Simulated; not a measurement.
# MgO: Seebeck coefficient, conductivity and power factor with electrons

MgO, cubic, space group Fm3̄m (No. 225), a = 4.208 Å, at 600 K. The bands were computed in the unnamed code with PBEsol on 18 × 18 × 18 k-points. Transport follows from them with one relaxation time τ for all states and with bands that stay as they are when carriers are added. The cell was relaxed with r²SCAN.

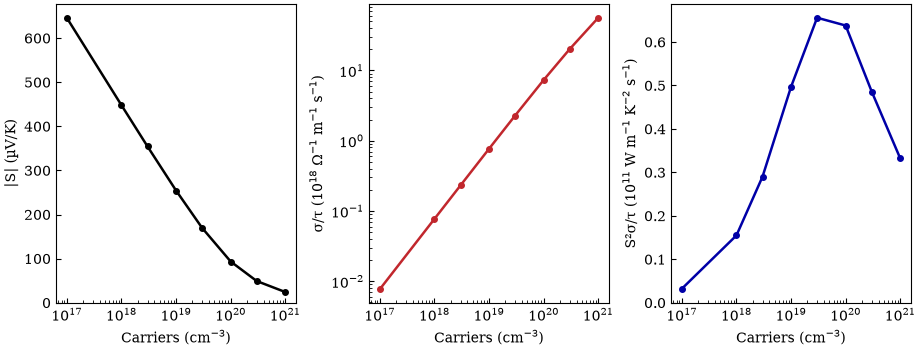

More electrons conduct better but lower |S|; S²σ weighs the two. Of the dopings shown, 3 × 10¹⁹ cm⁻³ gives the largest S²σ/τ, 6.56 × 10¹⁰ W m⁻¹ K⁻² s⁻¹, with |S| = 170 µV/K. To turn this into a power factor one needs τ, which these bands don't give: with τ = 10 fs it would be 6.6 µW cm⁻¹ K⁻². A crystal with so wide a gap can hardly be doped like this; the curves show what its bands alone would give.

Wall times in the study that this comes from, which may hold more runs than are used here (unnamed code, PBEsol, MgO, 2 atoms, k-mesh 8×8×8, cutoff 600 eV), all on 4 threads of Intel Xeon at 2.50GHz (Skylake/Cascade Lake), shared host:

| run | dense mesh | wall time |
| --- | --- | --- |
| SCF | – | 1.2 s |
| SCF, dense-mesh levels and bands, from a saved state | 18×18×18 | 3 s |
| SCF and states at listed k-points, from a saved state | – | 2.2 s |

Each time is that of one step. Some steps read the files of earlier runs, which need not all be listed here.
